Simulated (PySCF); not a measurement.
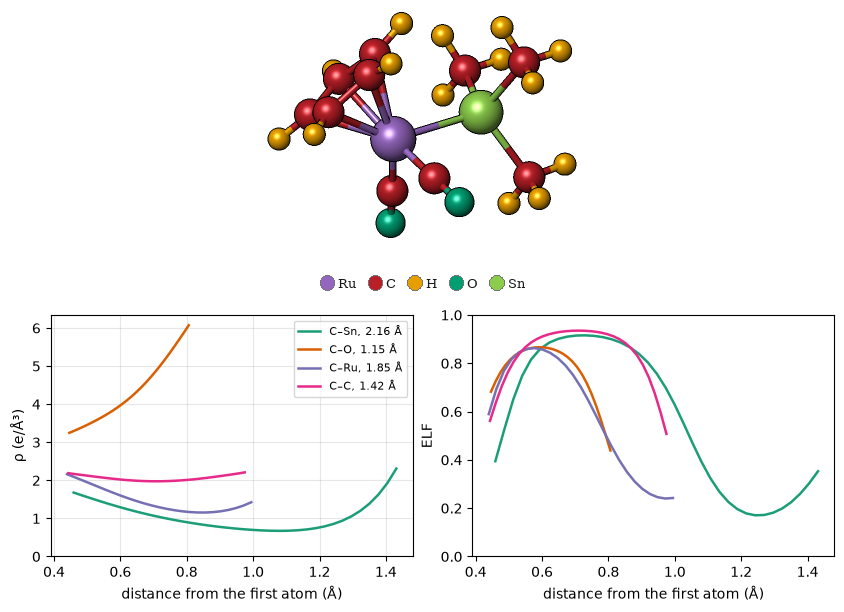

Figure. C10H14O2RuSn (SMILES [CH3][Sn]([CH3])([CH3])[Ru+]1234(<-[C-]#[O+])(<-[C-]#[O+])<-[cH]5[cH]->1[cH]->2[cH-]->3[cH]->45). Electron density and ELF along straight lines between neighbouring atoms. The curves leave out the atomic cores. The structure is drawn too.

Geometry: PBE0-D3(BJ)/def2-SVP; core potentials replace the inner electrons of Ru and Sn.

Theory: PBE0/def2-SVPD, SCF density, gas phase, scalar-relativistic core potentials on the heavy atoms (PySCF).

```json
{"atom": "Ru", "x (Å)": "0.6880", "y (Å)": "1.0275", "z (Å)": "0.5464"}
{"atom": "C", "x (Å)": "-0.4924", "y (Å)": "-0.0269", "z (Å)": "2.1635"}
{"atom": "C", "x (Å)": "-0.7788", "y (Å)": "1.3661", "z (Å)": "2.2186"}
{"atom": "C", "x (Å)": "0.4345", "y (Å)": "2.0594", "z (Å)": "2.5420"}
{"atom": "C", "x (Å)": "1.4658", "y (Å)": "1.0940", "z (Å)": "2.6636"}
{"atom": "C", "x (Å)": "0.8995", "y (Å)": "-0.1997", "z (Å)": "2.4197"}
{"atom": "H", "x (Å)": "-1.2144", "y (Å)": "-0.8220", "z (Å)": "1.9843"}
{"atom": "H", "x (Å)": "-1.7563", "y (Å)": "1.8232", "z (Å)": "2.0751"}
{"atom": "H", "x (Å)": "0.5398", "y (Å)": "3.1342", "z (Å)": "2.6778"}
{"atom": "H", "x (Å)": "2.5078", "y (Å)": "1.2967", "z (Å)": "2.9058"}
{"atom": "H", "x (Å)": "1.4282", "y (Å)": "-1.1502", "z (Å)": "2.4615"}
{"atom": "C", "x (Å)": "2.2484", "y (Å)": "0.7327", "z (Å)": "-0.4024"}
{"atom": "O", "x (Å)": "3.2353", "y (Å)": "0.5492", "z (Å)": "-0.9661"}
{"atom": "C", "x (Å)": "0.1416", "y (Å)": "2.2907", "z (Å)": "-0.6898"}
{"atom": "O", "x (Å)": "-0.2149", "y (Å)": "3.0924", "z (Å)": "-1.4352"}
{"atom": "Sn", "x (Å)": "-0.3772", "y (Å)": "-0.7138", "z (Å)": "-1.1375"}
{"atom": "C", "x (Å)": "0.2742", "y (Å)": "-0.4267", "z (Å)": "-3.1776"}
{"atom": "C", "x (Å)": "0.1669", "y (Å)": "-2.7193", "z (Å)": "-0.5286"}
{"atom": "C", "x (Å)": "-2.5363", "y (Å)": "-0.5463", "z (Å)": "-1.1005"}
{"atom": "H", "x (Å)": "-0.1828", "y (Å)": "-1.1820", "z (Å)": "-3.8339"}
{"atom": "H", "x (Å)": "1.3683", "y (Å)": "-0.5148", "z (Å)": "-3.2436"}
{"atom": "H", "x (Å)": "-0.0193", "y (Å)": "0.5726", "z (Å)": "-3.5306"}
{"atom": "H", "x (Å)": "1.2612", "y (Å)": "-2.8274", "z (Å)": "-0.5331"}
{"atom": "H", "x (Å)": "-0.2023", "y (Å)": "-2.9315", "z (Å)": "0.4856"}
{"atom": "H", "x (Å)": "-0.2643", "y (Å)": "-3.4593", "z (Å)": "-1.2196"}
{"atom": "H", "x (Å)": "-2.9274", "y (Å)": "-0.7356", "z (Å)": "-0.0901"}
{"atom": "H", "x (Å)": "-2.8357", "y (Å)": "0.4664", "z (Å)": "-1.4075"}
{"atom": "H", "x (Å)": "-2.9874", "y (Å)": "-1.2726", "z (Å)": "-1.7931"}
```

**Compare the contacts.**

C–Sn (2.16 Å): the density is about 0.67 e/Å³ at the midpoint; the ELF peaks at about 0.90 in the valence shell of C, 0.7 Å from its nucleus, and drops to about 0.15 between the two atoms.
C–O (1.15 Å): the density is about 3.8 e/Å³ at the midpoint; the ELF peaks at about 0.85 between the atoms: a short, multiple covalent bond.
C–Ru (1.85 Å): ρ is about 1.2 e/Å³ halfway; the ELF peaks at about 0.85 in the valence shell of C, 0.6 Å from its nucleus, and is about 0.25 at the midpoint.
C–C (1.42 Å): ρ is about 2 e/Å³ halfway; the ELF peaks at about 0.95 between the atoms, as expected for a covalent bond.

Cost: the TDDFT PBE0/def2-SVPD run behind this (28 atoms in its input) took 4.2 min on 2 threads of Intel Xeon Platinum 8375C, with a peak memory of 3.5 GiB. The host was shared with other jobs.
